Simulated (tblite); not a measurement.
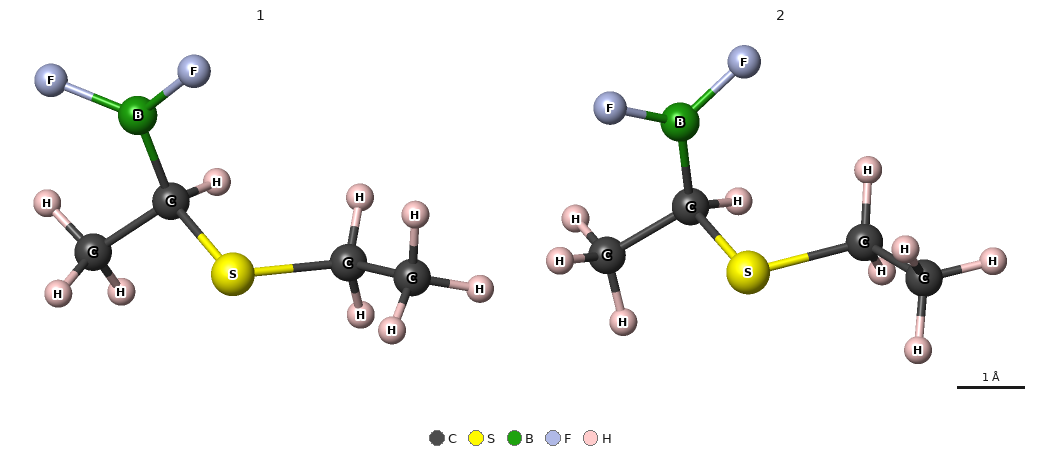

Two geometries of C4H9BF2S, drawn at one scale. One is the start of a relaxation, the other its converged end. A ball-and-stick model, seen at a tilt.

The calculation used GFN2-xTB geometry optimisation, gas phase in tblite. 

> Which one is relaxed?

Structure 2 is the relaxed one. The atom that moves furthest after the best rigid fit is an F atom (1.19 Å). Largest moves by element: F 1.19 Å, H 0.80 Å, B 0.36 Å, C 0.32 Å, S 0.09 Å. Some distances before and after: B–F 1.459 → 1.327 Å, B–F 1.427 → 1.320 Å, C–S 1.837 → 1.873 Å, C–S 1.803 → 1.835 Å. Bond angles that change, for instance: S–C–B 110.2° → 93.4°, C–C–B 111.5° → 118.6°, B–C–H 110.0° → 116.2°. Groups turn about B–C by about 50°, C–C by about 25°, C–S by about 25°. Over 131 geometry steps the energy falls by 0.922 eV.

Cost: the GFN2-xTB geometry optimisation behind this (17 atoms in its input) took 0.87 s (wall time) on one thread of Arm Neoverse V1, with a peak memory of 0.18 GiB. The host was shared, so the time is rough.
